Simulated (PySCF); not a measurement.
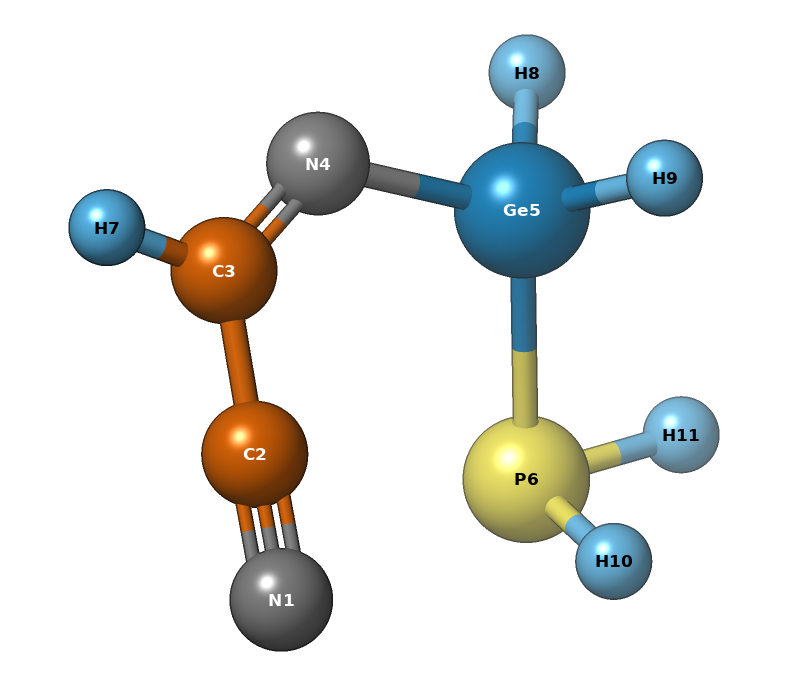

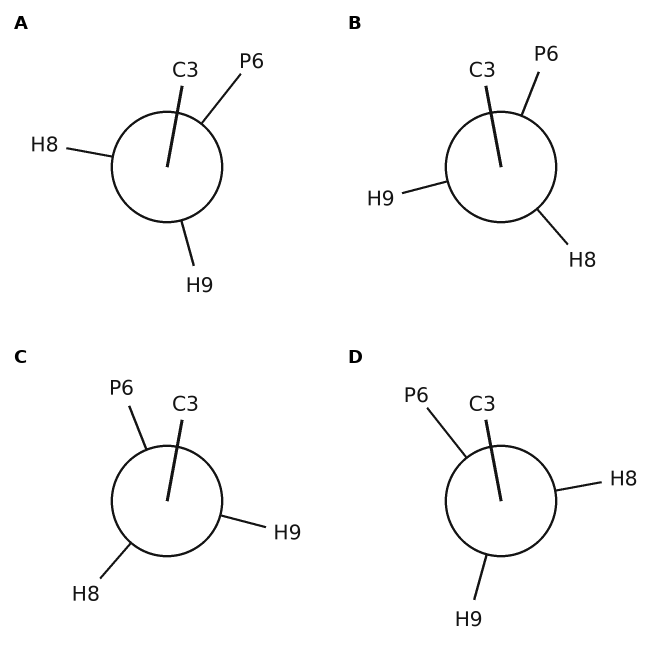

Depth is shown by fading: the farther an atom, the more it takes the colour of the background. Bonds that would overlap in a projection are set slightly apart. Computed geometry: PBE0-D3(BJ)/def2-SVP optimisation. No frequency run is at hand to confirm it as a minimum.

### Which Newman projection shows the view along N4–Ge5, with N4 in front?

B. The torsion angle C3–N4–Ge5–P6 is 32°, synclinal (gauche).

Run time: the PBE0-D3(BJ)/def2-SVP geometry optimisation behind this (11 atoms in its input) took 2.6 min of wall time on one thread of Arm Neoverse V1, with a peak memory of 0.51 GiB. The host was shared with other jobs.
